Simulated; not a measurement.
**Geometry relaxation of TaSiH₅Cl₃OF (part 2 of 2)**

The same run, continued: TaSiH₅Cl₃OF; RHF/def2-SVP. The input holds or restrains some coordinates. It belongs to a series of runs on one base structure; here: pulled along the bonds that form and break, towards end B.

Geometry of the input (Å):
```
Ta 0.0000  0.0000  0.0000
O  2.3700  0.0000  0.0000
H  2.7071  -0.5308  0.7903
F  0.0000  0.0000  1.9300
Cl 0.0000  0.0000  -2.4700
Cl -1.2350  2.1390  0.0000
Cl -1.2350  -2.1390  0.0000
Si 0.9018  -2.3621  -1.3367
H  0.5766  -3.5337  -0.5285
H  0.2427  -2.4692  -2.6350
H  2.3472  -2.2910  -1.5299
H  2.1509  -1.1740  -0.6643
```

Trajectory as extended XYZ, continued
```
12
Properties=species:S:1:pos:R:3:forces:R:3 step=7 energy=-51716.61896
Ta   -0.4638   -0.3518   -0.1951   -0.3743   1.0027   0.8000
O     2.7172   -0.0175    0.0606   -0.2482  -1.4353  -0.6501
H     2.8516   -0.4422    0.9047    0.0002   0.3787  -0.2371
F     0.2540   -0.2693    1.5265    0.1084  -0.3928  -0.5476
Cl   -0.0464    0.2770   -2.4582   -0.0175   0.0726   0.0889
Cl   -1.1975    1.9204   -0.0239   -0.0118  -0.1700   0.1044
Cl   -2.0232   -1.9925    0.0938   -0.3723   0.5083  -0.1072
Si    0.8278   -2.3589   -1.2484    0.2786  -1.3300  -0.6992
H     0.6600   -3.5988   -0.4473    0.1785   0.0567   0.1569
H     0.1371   -2.5836   -2.5468    0.0901  -0.1251   0.2292
H     2.2657   -2.2058   -1.5280    0.2019   0.1116  -0.0472
H     2.8439   -0.7377   -0.5820    0.1663   1.3227   0.9090
12
Properties=species:S:1:pos:R:3:forces:R:3 step=8 energy=-51716.83494
Ta   -0.4762   -0.3688   -0.2079   -0.4585   0.7878   0.5474
O     2.7068   -0.0116    0.0051   -0.1176  -1.3445  -0.4312
H     2.8508   -0.3534    0.8849   -0.0211   0.3172  -0.3164
F     0.2865   -0.4013    1.4890    0.1110  -0.2881  -0.2399
Cl   -0.0609    0.2869   -2.4494   -0.0179   0.0456  -0.0321
Cl   -1.1629    1.8923    0.0523    0.0267   0.0871   0.1441
Cl   -2.1641   -1.8809    0.0061   -0.2073   0.3398  -0.0906
Si    0.8399   -2.3704   -1.2328    0.2571  -1.1970  -0.5834
H     0.7074   -3.5845   -0.3828    0.1755   0.0572   0.0985
H     0.1490   -2.6488   -2.5184    0.1063  -0.1201   0.1500
H     2.2716   -2.1489   -1.5126    0.0946  -0.0582  -0.0948
H     2.8785   -0.7713   -0.5776    0.0510   1.3732   0.8485
12
Properties=species:S:1:pos:R:3:forces:R:3 step=9 energy=-51717.00125
Ta   -0.4953   -0.3903   -0.2350   -0.4796   0.8319   0.6098
O     2.6804    0.0249    0.0036   -0.0131  -1.2287  -0.2916
H     2.8884   -0.2860    0.8851   -0.1435   0.3016  -0.5155
F     0.3219   -0.5452    1.4339   -0.1317  -0.2078  -0.2151
Cl   -0.0863    0.2873   -2.4619   -0.0588   0.0062  -0.0138
Cl   -1.0888    1.8838    0.1371    0.1532   0.0195   0.1330
Cl   -2.3056   -1.7660   -0.0734    0.0441   0.2751  -0.0905
Si    0.8509   -2.3877   -1.2206    0.3526  -1.2206  -0.5164
H     0.7656   -3.5725   -0.3189    0.1191   0.1061   0.0441
H     0.1634   -2.7299   -2.4895    0.0614  -0.1090   0.0780
H     2.2785   -2.1454   -1.5286    0.0071  -0.0234  -0.0447
H     2.8529   -0.7339   -0.5758    0.0892   1.2491   0.8228
12
Properties=species:S:1:pos:R:3:forces:R:3 step=10 energy=-51717.14146
Ta   -0.5222   -0.4133   -0.2580   -0.4728   1.0565   0.5596
O     2.6472    0.0489   -0.0494    0.0655  -1.2959  -0.0138
H     2.8399   -0.1835    0.8633   -0.1498   0.2481  -0.7526
F     0.2983   -0.7093    1.3983   -0.2118  -0.1101  -0.1963
Cl   -0.1425    0.2849   -2.4734   -0.1167  -0.0333   0.0024
Cl   -0.9344    1.8882    0.2540    0.2700  -0.2674   0.0684
Cl   -2.4340   -1.6575   -0.1661    0.2087   0.2156  -0.0658
Si    0.8703   -2.3958   -1.2036    0.5172  -1.2336  -0.4702
H     0.8418   -3.5420   -0.2441    0.0534   0.1599  -0.0274
H     0.1943   -2.8135   -2.4549    0.0201  -0.0922   0.0531
H     2.2944   -2.1281   -1.5388   -0.1465  -0.0239  -0.0125
H     2.8731   -0.7397   -0.5713   -0.0375   1.3762   0.8552
12
Properties=species:S:1:pos:R:3:forces:R:3 step=11 energy=-51717.24461
Ta   -0.5415   -0.4298   -0.2879   -0.2621   1.3602   0.6151
O     2.6147    0.0818   -0.0454    0.1007  -1.3421  -0.1055
H     2.8504   -0.1161    0.8646   -0.2079   0.1982  -0.7244
F     0.2507   -0.8094    1.3689   -0.2266  -0.1506  -0.1386
Cl   -0.2194    0.2644   -2.5065   -0.1199  -0.0147   0.0048
Cl   -0.7589    1.8767    0.3371    0.2276  -0.4461  -0.0680
Cl   -2.4929   -1.5997   -0.2297    0.0908   0.0994  -0.0312
Si    0.8810   -2.4038   -1.2006    0.5647  -1.2288  -0.4265
H     0.8873   -3.5122   -0.1980    0.0222   0.1614  -0.0548
H     0.2084   -2.8783   -2.4334    0.0047  -0.0712   0.0486
H     2.2981   -2.1216   -1.5569   -0.1591   0.0265   0.0048
H     2.8484   -0.7127   -0.5563   -0.0353   1.4078   0.8755
12
Properties=species:S:1:pos:R:3:forces:R:3 step=12 energy=-51717.34496
Ta   -0.5543   -0.4378   -0.3082   -0.0312   1.4769   0.6185
O     2.5968    0.0976   -0.0636   -0.0157  -1.2754  -0.2940
H     2.7996   -0.0586    0.8560   -0.0806   0.1171  -0.3967
F     0.1802   -0.9286    1.3522   -0.1785  -0.0739  -0.1097
Cl   -0.3153    0.2568   -2.5324   -0.0839  -0.0391  -0.0265
Cl   -0.5720    1.8549    0.3863    0.1436  -0.5226  -0.1016
Cl   -2.5354   -1.5437   -0.2770   -0.0770  -0.0045  -0.0043
Si    0.8990   -2.4001   -1.1934    0.5103  -1.1862  -0.4634
H     0.9381   -3.4686   -0.1523    0.0195   0.1450  -0.0610
H     0.2249   -2.9319   -2.4033    0.0115  -0.0421   0.0588
H     2.3021   -2.0909   -1.5745   -0.1442   0.0245  -0.0064
H     2.8625   -0.7099   -0.5340   -0.0737   1.3802   0.7864
12
Properties=species:S:1:pos:R:3:forces:R:3 step=13 energy=-51717.42525
Ta   -0.5719   -0.4381   -0.3366    0.2011   1.2466   0.7775
O     2.5723    0.0975   -0.0467    0.0954  -1.3380  -0.3694
H     2.8360    0.0192    0.8653   -0.1214   0.0920  -0.2803
F     0.0821   -1.0339    1.3336   -0.2085  -0.0126  -0.2409
Cl   -0.4201    0.2083   -2.5837   -0.0573   0.0556   0.0137
Cl   -0.3911    1.8035    0.4315    0.0249  -0.3733  -0.1909
Cl   -2.5847   -1.4835   -0.3085   -0.1877  -0.0532   0.0025
Si    0.9131   -2.3848   -1.2032    0.3913  -1.1713  -0.4253
H     0.9932   -3.3996   -0.1160    0.0526   0.0999  -0.0742
H     0.2295   -2.9887   -2.3768    0.0292   0.0097   0.0931
H     2.2933   -2.0427   -1.6236   -0.0902   0.0447  -0.0279
H     2.8748   -0.7181   -0.4793   -0.1292   1.3997   0.7220
12
Properties=species:S:1:pos:R:3:forces:R:3 step=14 energy=-51717.46102
Ta   -0.5891   -0.4522   -0.3555    0.1652   1.0471   0.8292
O     2.5610    0.0457   -0.0559    0.6127  -1.7517   0.3753
H     2.8174    0.1218    0.8701   -0.2814   0.0197  -0.8907
F    -0.0562   -1.1666    1.3251   -0.1925   0.2651  -0.4430
Cl   -0.5438    0.2519   -2.5972    0.0162  -0.1887   0.0623
Cl   -0.2144    1.7522    0.3845   -0.0497  -0.2452   0.0486
Cl   -2.6577   -1.4005   -0.3327   -0.1770  -0.0498  -0.0188
Si    0.9393   -2.3728   -1.2002    0.4307  -1.1083  -0.6389
H     1.1553   -3.3376   -0.0828    0.0226   0.1797  -0.1388
H     0.2142   -3.0623   -2.3077    0.0722   0.0492   0.1666
H     2.2576   -1.9362   -1.7293   -0.1754  -0.0546  -0.0102
H     2.9426   -0.8043   -0.3625   -0.4438   1.8377   0.6584
12
Properties=species:S:1:pos:R:3:forces:R:3 step=15 energy=-51717.53261
Ta   -0.6048   -0.4395   -0.3608    0.0501   0.8823   0.4645
O     2.5546   -0.0362   -0.0059    0.5844  -1.4727   0.1995
H     2.8235    0.1127    0.9023   -0.2315  -0.0394  -0.6168
F    -0.1148   -1.1636    1.3129   -0.0877   0.1094  -0.1186
Cl   -0.5481    0.2184   -2.6189   -0.0078  -0.1028   0.0497
Cl   -0.2057    1.7505    0.3748   -0.0021  -0.0969   0.0470
Cl   -2.6848   -1.3686   -0.3506   -0.2007  -0.0469  -0.0212
Si    0.9481   -2.3343   -1.2186    0.4954  -1.1039  -0.6253
H     1.3271   -3.2362   -0.0915   -0.0128   0.1968  -0.1092
H     0.1649   -3.1235   -2.2126    0.0193   0.0611   0.1411
H     2.1833   -1.8689   -1.9013   -0.1532   0.0134   0.0617
H     2.9831   -0.8715   -0.2739   -0.4536   1.5996   0.5275
12
Properties=species:S:1:pos:R:3:forces:R:3 step=16 energy=-51717.57149
Ta   -0.6087   -0.4427   -0.3687   -0.2575   0.8990   0.2274
O     2.5597   -0.1020    0.0237    0.3659  -1.1769  -0.1598
H     2.7917    0.0377    0.9356   -0.0783   0.0004  -0.2123
F    -0.1657   -1.1565    1.3105    0.0083  -0.1040   0.1107
Cl   -0.5542    0.1704   -2.6398   -0.0170   0.0127   0.0002
Cl   -0.1806    1.7323    0.3792    0.0285  -0.0102  -0.0229
Cl   -2.7167   -1.3305   -0.3803   -0.0953  -0.0343   0.0041
Si    0.9669   -2.3076   -1.2425    0.5113  -0.9770  -0.3883
H     1.4676   -3.1001   -0.0697   -0.0502   0.1615  -0.3414
H     0.1250   -3.1826   -2.1215    0.2084   0.1280   0.1914
H     2.1213   -1.7688   -2.0202   -0.2592  -0.1796   0.1028
H     3.0200   -0.9103   -0.2503   -0.3650   1.2804   0.4881
12
Properties=species:S:1:pos:R:3:forces:R:3 step=17 energy=-51717.58691
Ta   -0.6349   -0.4270   -0.3874   -0.1898   0.8359   0.3051
O     2.5362   -0.1816    0.0684    0.5131  -1.0812  -0.4495
H     2.7711    0.0047    0.9665   -0.0304   0.0195   0.0425
F    -0.2184   -1.1695    1.2884   -0.0338  -0.0627   0.0819
Cl   -0.5964    0.1765   -2.6616   -0.0102  -0.0158   0.0482
Cl   -0.1463    1.7375    0.3622   -0.0268  -0.1222  -0.0502
Cl   -2.7590   -1.2980   -0.4020   -0.0131   0.0035   0.0026
Si    0.9878   -2.2654   -1.2312    0.6248  -1.1747  -0.5554
H     1.6431   -3.0243   -0.1077   -0.2452   0.2834  -0.2919
H     0.1193   -3.2198   -2.0014    0.1796   0.1868   0.1776
H     2.0553   -1.7465   -2.1404   -0.2752  -0.0903   0.1992
H     3.0685   -0.9473   -0.1981   -0.4931   1.2179   0.4897
12
Properties=species:S:1:pos:R:3:forces:R:3 step=18 energy=-51717.57672
Ta   -0.6141   -0.4226   -0.3776   -0.3609   0.6437   0.2986
O     2.5626   -0.1794    0.0167    0.7626  -1.4928   0.3657
H     2.6683    0.0308    0.9455   -0.0487  -0.0812  -0.5807
F    -0.2240   -1.1944    1.2978    0.0462   0.0188  -0.0552
Cl   -0.5941    0.1761   -2.6504   -0.0317   0.0350   0.0030
Cl   -0.1148    1.7317    0.3782    0.0323  -0.0467  -0.0015
Cl   -2.7430   -1.2862   -0.3914   -0.0036   0.0242  -0.0133
Si    0.9931   -2.2555   -1.2579    0.5389  -1.0605  -0.4510
H     1.6458   -2.9534   -0.1087   -0.0884   0.1020  -0.1956
H     0.1432   -3.2460   -1.9873    0.0552   0.1401   0.1248
H     2.0368   -1.7518   -2.1878   -0.1533  -0.0263   0.1360
H     3.0666   -1.0102   -0.1214   -0.7486   1.7437   0.3693
12
Properties=species:S:1:pos:R:3:forces:R:3 step=19 energy=-51717.59840
Ta   -0.6137   -0.4368   -0.3940   -0.2706   0.7442   0.3976
O     2.5544   -0.1698    0.0486    0.5651  -1.1504   0.2839
H     2.7420    0.0984    0.9480   -0.1469  -0.1322  -0.5276
F    -0.2022   -1.2031    1.2775   -0.0322  -0.0354  -0.0074
Cl   -0.6111    0.1870   -2.6591    0.0074  -0.0044  -0.0075
Cl   -0.0985    1.7075    0.3741   -0.0111   0.0148  -0.0079
Cl   -2.7461   -1.2891   -0.4023   -0.0267  -0.0102   0.0122
Si    0.9924   -2.2756   -1.2608    0.3826  -0.8848  -0.4927
H     1.6455   -2.9786   -0.1228   -0.0438   0.0708  -0.1244
H     0.1183   -3.2416   -1.9857    0.0772   0.0481   0.0640
H     2.0214   -1.7480   -2.1872   -0.0630  -0.0532   0.0775
H     3.0237   -1.0111   -0.0805   -0.4380   1.3926   0.3323
12
Properties=species:S:1:pos:R:3:forces:R:3 step=20 energy=-51717.60471
Ta   -0.6112   -0.4340   -0.3907   -0.3385   0.6823   0.3118
O     2.5658   -0.1996    0.0227    0.4321  -0.9503   0.5031
H     2.6953    0.1313    0.9125   -0.0749  -0.2015  -0.5742
F    -0.2038   -1.2082    1.2768    0.0006  -0.0381   0.0348
Cl   -0.6109    0.1907   -2.6558    0.0000  -0.0008   0.0026
Cl   -0.0916    1.7082    0.3809    0.0256   0.0141   0.0027
Cl   -2.7475   -1.2817   -0.3968    0.0039   0.0027   0.0057
Si    0.9977   -2.2678   -1.2650    0.4244  -0.8632  -0.5391
H     1.6754   -2.9648   -0.1385   -0.0704   0.0599  -0.0924
H     0.1206   -3.2442   -1.9729    0.0743   0.0552   0.0622
H     2.0148   -1.7359   -2.2023   -0.0970  -0.0697   0.0686
H     3.0216   -1.0548   -0.0150   -0.3802   1.3095   0.2141
12
Properties=species:S:1:pos:R:3:forces:R:3 step=21 energy=-51717.61476
Ta   -0.6057   -0.4443   -0.3985   -0.2864   0.7481   0.4560
O     2.5687   -0.2208    0.0258    0.2632  -1.3335   0.0548
H     2.7229    0.2300    0.8404   -0.0274   0.2259   0.1664
F    -0.2103   -1.2428    1.2629    0.0095  -0.0407  -0.0276
Cl   -0.6242    0.2011   -2.6541   -0.0001   0.0098  -0.0366
Cl   -0.0498    1.6809    0.3983   -0.0165   0.0084  -0.0183
Cl   -2.7572   -1.2540   -0.3912   -0.0081  -0.0251  -0.0141
Si    1.0098   -2.2628   -1.2927    0.3476  -0.8340  -0.4996
H     1.7226   -2.9269   -0.1755   -0.0128   0.0056  -0.0060
H     0.1329   -3.2678   -1.9454   -0.0272  -0.0166   0.0003
H     1.9828   -1.7447   -2.2707    0.0108   0.0130   0.0014
H     2.9338   -1.1085    0.1565   -0.2527   1.2392  -0.0769
12
Properties=species:S:1:pos:R:3:forces:R:3 step=22 energy=-51717.61808
Ta   -0.6029   -0.4409   -0.3988   -0.2791   0.6961   0.4343
O     2.5714   -0.2256    0.0276    0.1931  -1.2559   0.0340
H     2.7180    0.2370    0.8367   -0.0131   0.2083   0.1736
F    -0.1962   -1.2427    1.2590   -0.0073  -0.0240  -0.0302
Cl   -0.6219    0.2029   -2.6557   -0.0037   0.0106  -0.0195
Cl   -0.0497    1.6848    0.3976   -0.0089   0.0183  -0.0128
Cl   -2.7503   -1.2613   -0.3906   -0.0055  -0.0147  -0.0077
Si    1.0082   -2.2621   -1.2956    0.3496  -0.8214  -0.5079
H     1.7236   -2.9241   -0.1791   -0.0137   0.0008  -0.0048
H     0.1273   -3.2674   -1.9431   -0.0202  -0.0103   0.0025
H     1.9790   -1.7456   -2.2766    0.0090   0.0085  -0.0010
H     2.9199   -1.1158    0.1745   -0.2001   1.1835  -0.0606
12
Properties=species:S:1:pos:R:3:forces:R:3 step=23 energy=-51717.56511 accepted=F
Ta   -0.5857   -0.4415   -0.4001   -0.3056   0.6262   0.3990
O     2.5925   -0.2522    0.0175    0.3616  -2.1104   1.1597
H     2.6998    0.3321    0.7666   -0.0392  -0.3389  -0.3838
F    -0.1650   -1.2690    1.2437   -0.0063   0.0143  -0.0369
Cl   -0.6206    0.2187   -2.6524   -0.0048   0.0080   0.0012
Cl   -0.0201    1.6771    0.4088    0.0032   0.0314   0.0065
Cl   -2.7339   -1.2611   -0.3847    0.0036  -0.0042  -0.0038
Si    1.0132   -2.2623   -1.3194    0.3509  -0.7464  -0.5164
H     1.7500   -2.9069   -0.2110    0.0092  -0.0430   0.0350
H     0.1172   -3.2772   -1.9268   -0.0374  -0.0224  -0.0168
H     1.9554   -1.7500   -2.3253    0.0339   0.0047  -0.0417
H     2.8235   -1.1686    0.3391   -0.3691   2.5807  -0.6021
12
Properties=species:S:1:pos:R:3:forces:R:3 step=24 energy=-51717.61998
Ta   -0.5952   -0.4444   -0.3877   -0.3420   0.6431   0.3221
O     2.5834   -0.2222   -0.0034    0.0763  -1.1772   0.1996
H     2.7265    0.3074    0.7677    0.0087   0.0289   0.0443
F    -0.1937   -1.2792    1.2544   -0.0026   0.0174   0.0110
Cl   -0.6008    0.2177   -2.6416   -0.0001   0.0045   0.0180
Cl   -0.0441    1.6754    0.4308    0.0017   0.0019   0.0072
Cl   -2.7435   -1.2701   -0.4047    0.0410   0.0180   0.0030
Si    1.0057   -2.2703   -1.2919    0.3218  -0.7799  -0.5692
H     1.6929   -2.9464   -0.1685    0.0247  -0.0073   0.0155
H     0.1147   -3.2556   -1.9570   -0.0084  -0.0120   0.0157
H     1.9937   -1.7580   -2.2573    0.0007  -0.0056  -0.0050
H     2.8865   -1.1151    0.2151   -0.1219   1.2682  -0.0623
```

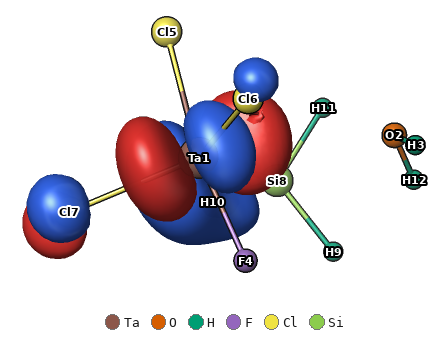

The LUMO at ±0.15 Å⁻³ᐟ² (blue and red are the two phases), seen from the side. Its weight (Hirshfeld) is mainly on Ta1 (60 %), Cl7 (10 %) and Si8 (10 %). Its energy is 0.36 eV.

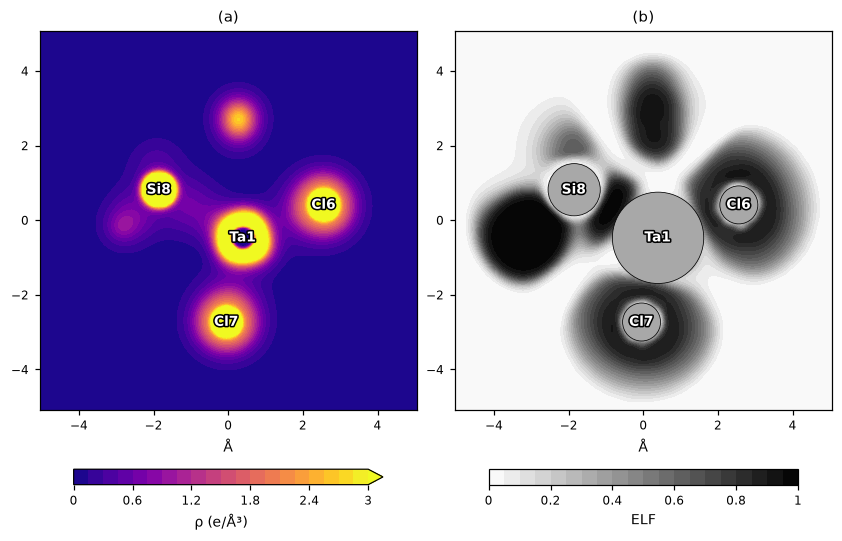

(a) electron density; (b) ELF on the plane of atoms Cl6, Ta1 and Si8. Grey discs, where drawn, cover atomic cores. Atoms in the plane: Ta, Cl and Si. Ta–Cl (2.30 Å): ρ at the midpoint is about 0.67 e/Å³; the ELF peaks at about 0.85 in the valence shell of Cl, 0.8 Å from its nucleus, and is about 0.40 at the midpoint. Ta–Cl (2.34 Å): ρ at the midpoint is about 0.62 e/Å³; the ELF peaks at about 0.85 in the valence shell of Cl, 0.8 Å from its nucleus, and is about 0.45 at the midpoint.

Results in brief

```tsv
quantity	value
outcome	converged under the restraints of the input
total energy	−51717.6200 eV
mean-field energy	−51717.6200 eV
largest force (length of the vector) at the end, held atoms and coordinates included	1.276 eV/Å
wall time	74 s (CPU time 4.4 min)
peak memory	0.52 GiB
```

Hardware: 4 threads of Arm Neoverse V2. The host was shared with other jobs. The program was a development build.
